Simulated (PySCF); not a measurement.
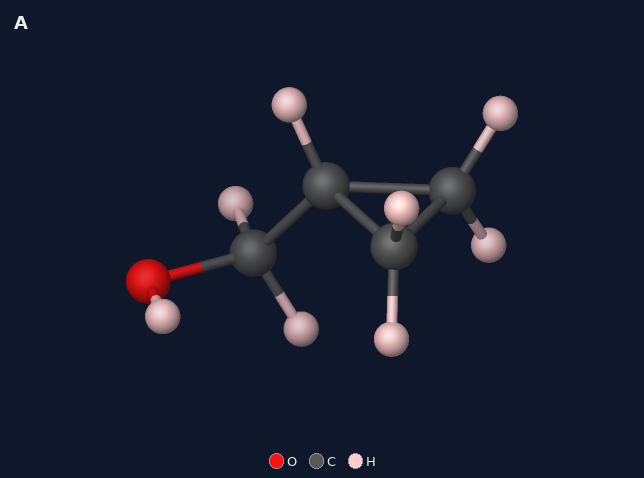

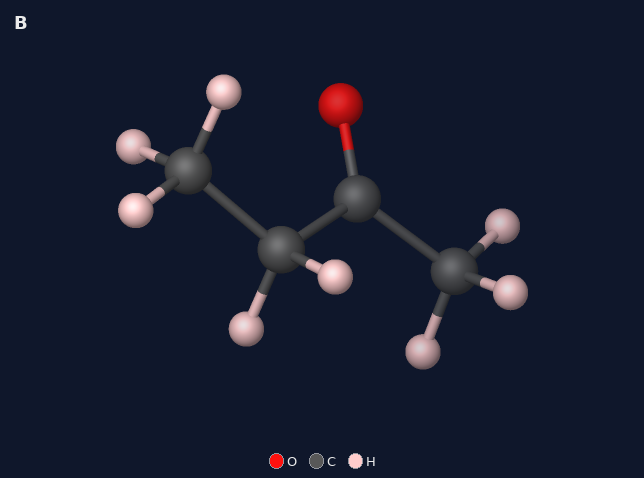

2 stationary structures of one formula. Geometries: PBE0-D3(BJ)/def2-SVP. Electronic energies: PBE0-D3(BJ)/def2-SVP (PySCF 2.14.0), without zero-point energy. No frequency run is at hand to confirm each as a minimum. Each is one conformer, not always the lowest.

> How are they related?

They are constitutional isomers of C4H8O: A `OCC1CC1`, B `CCC(C)=O`.

> Which structure is the most stable?

B is lowest; A lies 103.3 kJ/mol above it.

Of two timed runs behind this (PBE0-D3(BJ)/def2-SVP geometry optimisation; inputs of 13 atoms), the shorter took 22 s of wall time and the longer 32 s, on one thread (processor not recorded).
